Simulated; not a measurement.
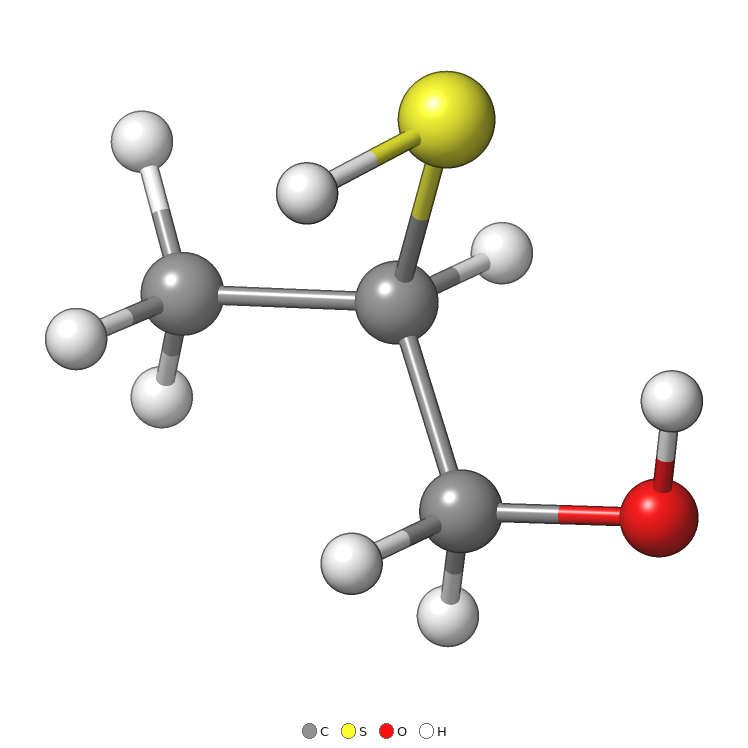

The computed structure is the end point of a PBE-D4/def2-SVP optimisation. No frequency run is at hand to confirm it as a minimum.

Draw it as a skeletal formula.

SMILES: C[C@@H](S)CO

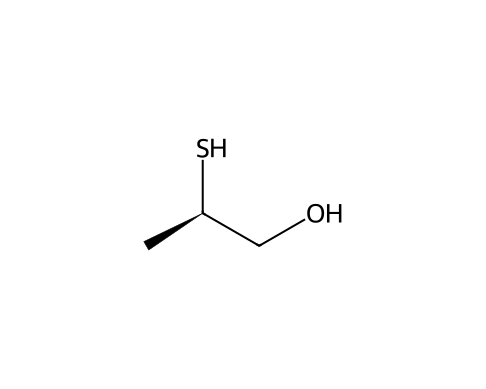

Timing: the calculation behind this (13 atoms in its input) took 9 s on 4 threads (processor not recorded). The program was a development build.
